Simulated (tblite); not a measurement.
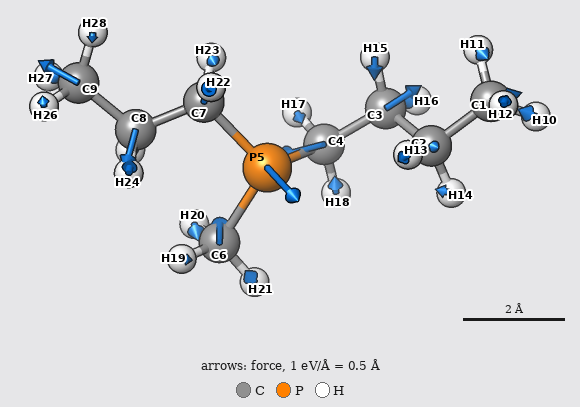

Starting geometry of C₈H₁₉P with the computed forces as blue arrows. Style: ball-and-stick. Shown from a free direction.

Theory: GFN2-xTB geometry optimisation, gas phase in tblite. 

### Is this structure relaxed? If not, where do the atoms go?

It isn't relaxed: the largest force vector, on the P atom, is 3.19 eV/Å. The final displacements have little in common with the starting forces (cosine between the two patterns 0.12). After 175 geometry steps the energy has fallen by 139.8 kJ/mol. The atom that moves furthest after the best rigid fit is an H atom (1.51 Å). Largest moves by element: H 1.51 Å, C 0.70 Å, P 0.46 Å. Near-neighbour distances that change, for instance: C–H 1.143 → 1.094 Å, C–C 1.477 → 1.525 Å, C–P 1.839 → 1.868 Å, C–C 1.497 → 1.525 Å. Bond angles that change, for instance: C–P–C 112.8° → 97.9°, C–P–C 105.8° → 96.6°, C–P–C 106.1° → 98.6°. Groups turn about C–P by about 65°, C–C by about 55°, C–C by about 40°.

The GFN2-xTB geometry optimisation behind this (28 atoms in its input) took 1.4 s on one thread of Intel Xeon 6975P-C, with a peak memory of 0.18 GiB. The host was shared with other jobs, which can slow a run.
